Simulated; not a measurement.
# C5H6 (pent-3-en-1-yne) at HF/STO-3G

What is the electronic atomisation energy of C5H6 (pent-3-en-1-yne) at HF/STO-3G? 

The results are computed with an electronic-structure code.

**1. The system as given**

C5H6 has 11 atoms, charge 0, and is taken as a singlet. As SMILES, `C#CC=CC`. Geometry: relaxed at PBE0-D4/def2-TZVP.

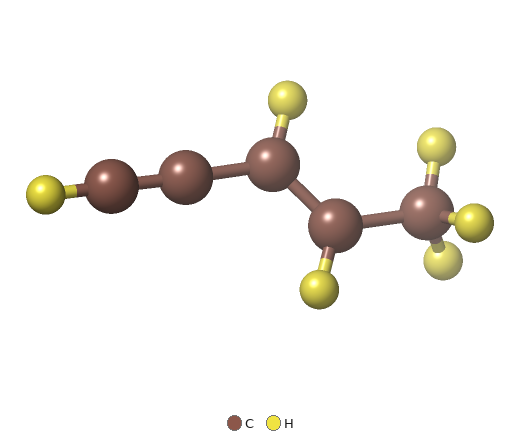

The structure, seen from a chosen angle (carbon brown, hydrogen yellow).

**2. A single-point energy at HF/STO-3G**

The input, input.yaml:

```yaml
crystal:
  periodic: [false, false, false]
  atoms:
    - {symbol: C, position_ang: [-1.516600, 1.700600, 2.003600]}
    - {symbol: C, position_ang: [-0.739100, 1.143700, 1.272900]}
    - {symbol: C, position_ang: [0.204200, 0.511000, 0.426200]}
    - {symbol: C, position_ang: [-0.092900, -0.483100, -0.413900]}
    - {symbol: C, position_ang: [0.889700, -1.151100, -1.304600]}
    - {symbol: H, position_ang: [-2.210500, 2.187700, 2.646400]}
    - {symbol: H, position_ang: [1.227200, 0.877200, 0.483800]}
    - {symbol: H, position_ang: [-1.121000, -0.834000, -0.456000]}
    - {symbol: H, position_ang: [1.889700, -0.729500, -1.189400]}
    - {symbol: H, position_ang: [0.593600, -1.055200, -2.354300]}
    - {symbol: H, position_ang: [0.941200, -2.224300, -1.094000]}
basis:
  gaussian: {orbitals: STO-3G}
hamiltonian: {xc: hf}
accuracy: high
output: {orbitals: {seedname: orbitals}}
```

Run with:

```bash
dft run input.yaml --threads 1 --pin off --max-ram 3480MiB --events-out events.jsonl --progress --plain --runs-dir runs
```

The log of the run:

```text
Warning: RAYON_NUM_THREADS=1 ignored (pool sized by the plan → 1); use --threads N
Functional definition: HF
  name "HF"
  exchange = exact_x
  correlation = 0
619 factors; integrals over basis functions are off by at most 1.7e-8 eV
mean field evaluation 1: about -5179.5111 eV, gradient 1.6e1 eV
mean field evaluation 2: about -5179.6536 eV, gradient 1.6e1 eV
mean field evaluation 4: about -5180.7018 eV, gradient 3.0e0 eV
mean field evaluation 8: about -5180.7257 eV, gradient 1.2e-2 eV
mean field -5180.72572536 eV, -190.3881587851 hartree, gradient 4.6e-8 eV, S^2 0.000000; 0 other end points of the search recorded, 0 dependent functions left out
reference -5180.72572536 eV, -190.3881587851 hartree; 18, 18 occupied and 13, 13 virtual orbitals, 619 factors
Total energy: -5180.72572536 eV, -190.3881587851 hartree
```

Wall time 0.24 s (1 thread of Intel Xeon 6975P-C (Granite Rapids), shared host).

**3. The C atom at the same level**

The input, input.yaml:

```yaml
basis:
  gaussian: {orbitals: STO-3G}
crystal:
  periodic: [false, false, false]
  atoms:
    - {symbol: C, position_ang: [0.000000, 0.000000, 0.000000]}
hamiltonian: {xc: hf}
magnetization: {spin_polarized: true, initial_magnetization: 2}
accuracy: high
```

Run the same way, it converges to -37.19839 Eh (log not shown).

**4. The H atom, same level**

The input, run.yaml:

```yaml
crystal:
  periodic: [false, false, false]
  atoms:
    - {symbol: H, position_ang: [0.000000, 0.000000, 0.000000]}
basis:
  gaussian:
    orbitals: STO-3G
accuracy: high
magnetization:
  spin_polarized: true
  initial_magnetization: 1
hamiltonian:
  xc: hf
```

Run the same way, it converges to -0.46658 Eh (log not shown).

**5. Results**

At HF/STO-3G:

```
                     quantity          value
       molecule: total energy  -190.38816 Eh
        molecule: HOMO energy       -7.29 eV
        molecule: LUMO energy        7.00 eV
      molecule: HOMO–LUMO gap       14.29 eV
         C atom: total energy   -37.19839 Eh
                 C atom: ⟨S²⟩          2.000
         H atom: total energy    -0.46658 Eh
                 H atom: ⟨S²⟩          0.750
electronic atomisation energy      43.449 eV
```

**Reading.** Taking the molecule apart into free atoms costs 43.45 eV (1002 kcal/mol), before zero-point energy and without spin-orbit coupling. Hartree–Fock lacks the correlation of the bonding pairs, which as a rule makes this value much too low; in minimal bases other errors can mask that.
